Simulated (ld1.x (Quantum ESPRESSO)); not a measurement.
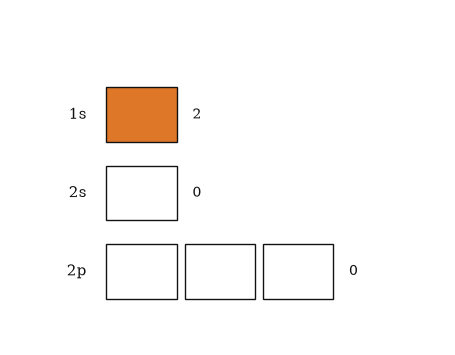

*The valence shells of the reference configuration: a box for each of the 2l + 1 orbitals, shaded by the share of the shell that is filled, with the electron count at the right.*

# Li: pseudopotential generation

System: lithium (Li, Z = 3), core none, reference valence 1s2 2s0 2p0 (an ion of charge +1), valence charge 3.
Method: PAW potential, PBE, non-relativistic, made with ld1.x (Quantum ESPRESSO) 7.5.

## Input
```
 &input
   title='Li', zed=3., rel=0, dft='PBE', iswitch=3,
   config='[He] 2s0 2p0',
   nld=2, rlderiv=4.70, eminld=-6.0, emaxld=5.0, deld=0.02
 /
 &inputp
   pseudotype=3, lpaw=.true., tm=.true., lloc=-1, rcloc=3.02,
   nlcc=.false.,
   which_augfun='BESSEL', rmatch_augfun=1.05,
   file_pseudopw='Li.UPF', file_wfcaegen='ae.wfc', file_wfcncgen='nc.wfc', file_beta='beta', file_chi='chi', file_wfcusgen='us.wfc'
 /
4
1S  1  0   2.00   0.00  1.05  1.15  0.0
2S  2  0   0.00   0.00  1.05  1.15  0.0
2P  2  1   0.00   0.00  3.25  4.35  0.0
2P  2  1   0.00   3.40  3.25  4.35  0.0
 &test
   configts(1)='1s2 2s0 2p0'
 /
```

## Input of the test run
```
 &input
   title='Li', zed=3., rel=0, dft='PBE', iswitch=2,
   config='[He] 2s0 2p0'
 /
 &test
   file_pseudo='Li.UPF', nconf=5,
   configts(1)='1s2 2s0 2p0',
   configts(2)='1s2 2s1 2p0',
   configts(3)='1s2 2s0.5 2p0',
   configts(4)='1s2 2s0 2p1',
   configts(5)='1s1 2s1 2p0'
 /
```

Command:
```bash
ld1.x < Li.in > Li.out
```

## The program's output
```
     Program LD1 v.7.5
     --------------------------- All-electron run ----------------------------

     Li

     atomic number is  3.00
     dft =PBE   lsd =0 sic =0 latt =0  beta=0.20 tr2=1.0E-14
     Exchange-correlation= PBE
                           (   1   4   3   4   0   0   0)
     mesh =1017 r(mesh) =  99.62247 a.u. xmin = -7.00 dx = 0.01250
     1 Ry =  13.60569312 eV

     n l     nl                  e(Ry)          e(Ha)          e(eV)
     1 0     1S 1( 2.00)        -4.4400        -2.2200       -60.4094
     2 0     2S 1( 0.00)        -0.4992        -0.2496        -6.7914
     2 1     2P 1( 0.00)        -0.3490        -0.1745        -4.7489

     final scf error:  3.7E-15 reached in  24 iterations

     Etot =     -14.513626 Ry,      -7.256813 Ha,    -197.467948 eV

     Ekin =      14.430368 Ry,       7.215184 Ha,     196.335163 eV
     Encl =     -32.178917 Ry,     -16.089458 Ha,    -437.816465 eV
     Eh   =       6.557256 Ry,       3.278628 Ha,      89.216019 eV
     Exc  =      -3.322335 Ry,      -1.661167 Ha,     -45.202665 eV

     normalization and overlap integrals

     s(1S/1S) =  1.000000  <r> =   0.5790  <r2> =    0.4599  r(max) =   0.3593
     s(2S/2S) =  1.000000  <r> =   3.1883  <r2> =   12.1237  r(max) =   2.5254
     s(2P/2P) =  1.000000  <r> =   3.4358  <r2> =   14.6903  r(max) =   2.5254

     ------------------------ End of All-electron run ------------------------

     --------------------- Generating PAW atomic setup --------------------

      Generating local potential from pseudized AE potential:
      Matching radius rcloc =   3.0200

      Local pseudo, rcloc= 3.008 Estimated cut-off energy=     2.52 Ry

      Computing core charge for PAW:
      Integrated core pseudo-charge :   0.00
      Wfc-us  1S rcutus= 1.163  Estimated cut-off energy=    37.84 Ry
      Wfc-us  2S rcutus= 1.163  Estimated cut-off energy=    82.49 Ry
      Wfc-us  2P rcutus= 4.377  Estimated cut-off energy=     4.14 Ry
      Wfc-us  2P rcutus= 4.377  Estimated cut-off energy=     4.92 Ry

     Required augmentation: BESSEL   radius:    1.050000
     Suggested rho cutoff for augmentation:  49.17 Ry

     Estimated PAW energy =  -14.513626 Ryd

     The PAW screened D coefficients
    -5.42730    -1.25458     0.00000     0.00000
    -1.25458    -0.95701     0.00000     0.00000
     0.00000     0.00000    -0.11790    -0.14871
     0.00000     0.00000    -0.14871    -0.21638

     The PAW descreened D coefficients (US)
    -5.26946    -1.39490     0.00000     0.00000
    -1.39490    -1.05195     0.00000     0.00000
     0.00000     0.00000     0.56014     2.04290
     0.00000     0.00000     2.04290    -5.50902

     ------------------- End of pseudopotential generation -------------------

     --------------------------- All-electron run ----------------------------

     Li

     atomic number is  3.00
     dft = SLA  PW   PBX  PBC   lsd =0 sic =0 latt =0  beta=0.20 tr2=1.0E-14
     Exchange-correlation=  SLA  PW   PBX  PBC
                           (   1   4   3   4   0   0   0)
     mesh =1017 r(mesh) =  99.62247 a.u. xmin = -7.00 dx = 0.01250
     1 Ry =  13.60569312 eV

     n l     nl                  e(Ry)          e(Ha)          e(eV)
     1 0     1S 1( 2.00)        -4.4400        -2.2200       -60.4094
     2 0     2S 1( 0.00)        -0.4992        -0.2496        -6.7914
     2 1     2P 1( 0.00)        -0.3490        -0.1745        -4.7489

     final scf error:  3.7E-15 reached in  24 iterations

     Etot =     -14.513626 Ry,      -7.256813 Ha,    -197.467948 eV

     Ekin =      14.430368 Ry,       7.215184 Ha,     196.335163 eV
     Encl =     -32.178917 Ry,     -16.089458 Ha,    -437.816465 eV
     Eh   =       6.557256 Ry,       3.278628 Ha,      89.216019 eV
     Exc  =      -3.322335 Ry,      -1.661167 Ha,     -45.202665 eV

     normalization and overlap integrals

     s(1S/1S) =  1.000000  <r> =   0.5790  <r2> =    0.4599  r(max) =   0.3593
     s(2S/2S) =  1.000000  <r> =   3.1883  <r2> =   12.1237  r(max) =   2.5254
     s(2P/2P) =  1.000000  <r> =   3.4358  <r2> =   14.6903  r(max) =   2.5254

     ------------------------ End of All-electron run ------------------------

     Computing logarithmic derivative in   4.68871
     Computing logarithmic derivative in   4.68871
     Computing the partial wave expansion
     R is outside the sphere for l=    0 j= 0.00
     R is outside the sphere for l=    0 j= 0.00
     R is outside the sphere for l=    1 j= 0.00
     R is outside the sphere for l=    1 j= 0.00

     ---------------------- Testing the pseudopotential ----------------------

     Li

     atomic number is  3.00   valence charge is  3.00
     dft = SLA  PW   PBX  PBC   lsd =0 sic =0 latt =0  beta=0.20 tr2=1.0E-14
     mesh =1017 r(mesh) =  99.62247 xmin = -7.00 dx = 0.01250

     n l     nl             e AE (Ry)        e PS (Ry)    De AE-PS (Ry)
     1 0     1S   1( 2.00)       -4.44001       -4.44001        0.00000
     2 0     2S   1( 0.00)       -0.49916       -0.49916        0.00000
     2 1     2P   1( 0.00)       -0.34904       -0.34904        0.00000

     eps = 2.2E-17  iter =  1

     Etot =     -14.513626 Ry,      -7.256813 Ha,    -197.467948 eV
     Etotps =   -14.513626 Ry,      -7.256813 Ha,    -197.467946 eV

     Ekin =      14.430380 Ry,       7.215190 Ha,     196.335320 eV
     Encl =     -32.178928 Ry,     -16.089464 Ha,    -437.816621 eV
     Ehrt =       6.557256 Ry,       3.278628 Ha,      89.216019 eV
     Ecxc =      -3.322335 Ry,      -1.661167 Ha,     -45.202665 eV

     ---------------------- End of pseudopotential test ----------------------
```

## Output of the test run (extracts)
```
     ---------------------- Testing the pseudopotential ----------------------

     Li

     atomic number is  3.00   valence charge is  3.00
     dft =SLA  PW   PBX  PBC   lsd =0 sic =0 latt =0  beta=0.20 tr2=1.0E-14
     mesh =1017 r(mesh) =  99.62247 xmin = -7.00 dx = 0.01250

     n l     nl             e AE (Ry)        e PS (Ry)    De AE-PS (Ry)
     1 0     1S   1( 2.00)       -4.44001       -4.44001       -0.00000
     2 0     2S   1( 0.00)       -0.49916       -0.49916       -0.00000
     2 1     2P   1( 0.00)       -0.34904       -0.34904       -0.00000

     eps = 1.1E-16  iter =  1

     Etot =     -14.513627 Ry,      -7.256813 Ha,    -197.467953 eV
     Etotps =   -14.513626 Ry,      -7.256813 Ha,    -197.467946 eV

     Ekin =      14.430380 Ry,       7.215190 Ha,     196.335321 eV
     Encl =     -32.178928 Ry,     -16.089464 Ha,    -437.816621 eV
     Ehrt =       6.557256 Ry,       3.278628 Ha,      89.216019 eV
     Ecxc =      -3.322335 Ry,      -1.661167 Ha,     -45.202665 eV

     ---------------------- End of pseudopotential test ----------------------
```

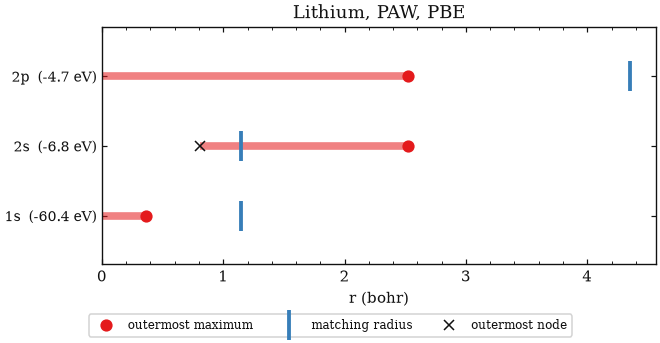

*Outer shells of the all-electron reference atom: each bar runs from the outermost node (or the nucleus) to the outermost maximum of u(r); the tick is the radius chosen for the pseudo-wave. Shells without a tick have no pseudo-wave of their own. Levels, nodes and maxima are from ld1.x, non-relativistic.*

- Radii against the shells: 1s: 1.15 bohr, outside the maximum; 2s: 1.15 bohr, between node and maximum; 2p: 4.35 bohr, outside the maximum.

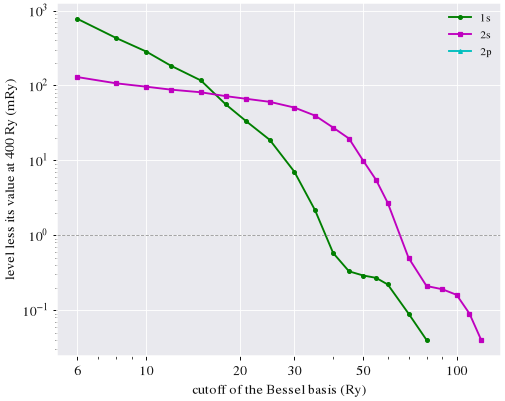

*The pseudo-atom Hamiltonian at the reference potential is diagonalised in spherical Bessel functions (20 bohr box) up to the cutoff. Curves: distance of each valence level from its value at 400 Ry.*

- Cutoffs from which each level stays within 1 mRy: 1s: 40 Ry; 2s: 70 Ry; 2p: 6 Ry or less.
- Cutoffs for 10 and 1 mRy in the occupation-weighted sum of levels: 35 Ry and 45 Ry, on the ladder of cutoffs that was run.

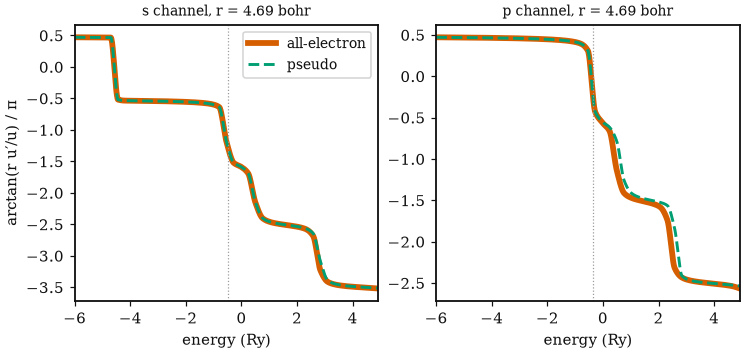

*Unwrapped phase arctan(r u′/u) in units of π against energy, all-electron (solid) and pseudo (dashed); the pseudo phase is matched to the all-electron one at the reference energy. Here u = r R(r). A near-vertical step is a level narrower than the spacing of the points behind the curves. The dotted line marks the reference energy of the channel.*

- Range over which the phases agree within 0.05 rad: s: up to about 2.4 Ry; p: up to about 0.1 Ry.
- First channel to depart above its reference energy: the p channel: its phase error passes 0.05 rad 0.4 Ry above its reference energy, against 2.9 Ry for s.

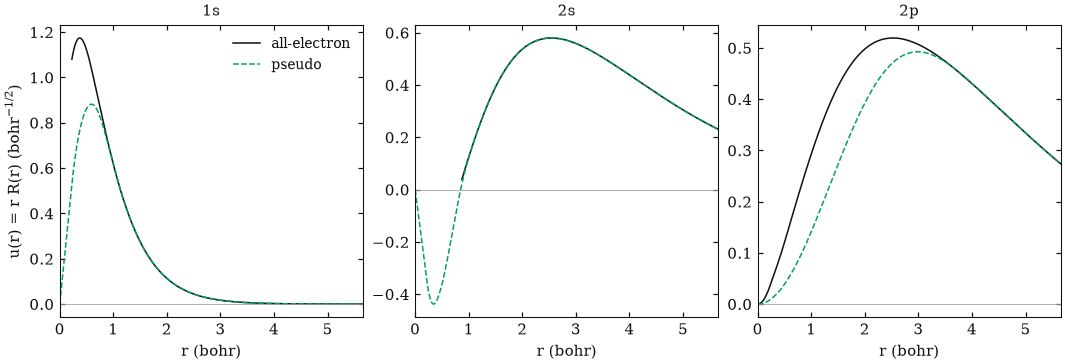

*Partial waves u(r) = r R(r), all-electron (solid) and pseudo (dashed). The innermost oscillations of some all-electron curves aren't drawn. Reference configuration 1s2 2s0 2p0.*

- Matching radii: 1s at 1.15 bohr; 2s at 1.15 bohr; 2p at 4.35 bohr. The curves merge smoothly, so the plot gives these only roughly.
- Nodes of the pseudo-waves: 1s has no node; 2s has a node at about 0.8 bohr; 2p has no node. A node in 2s is allowed, since a lower shell of the same l is also in the valence.

## Summary

- outcome: generated
- cutoffs needed: 35 Ry and 45 Ry (the cutoffs, on a coarse ladder, from which the occupation-weighted sum of valence levels, in a spherical-Bessel basis at the reference potential, stays within 10 and 1 mRy of its value at 400 Ry); ghost states and empty shells don't enter this sum
- ghost test: no ghost state below the valence levels in the s, p, d, f channels (spherical-Bessel basis up to 400 Ry, 20 bohr box)
- configuration tests: test run stopped at test 1 of 4 (negative rho)
- lowest eigenvalue of the overlap operator S in a Bessel basis (separate test): 0.082 (p channel)
- range over which the phases arctan(r u′/u) at the test radius agree within 0.05 rad (a looser test near the poles than one of phase shifts): s: up to about 2.4 Ry; p: up to about 0.1 Ry
- hardware: 1 CPU thread, shared host
- wall time: 0.71 s
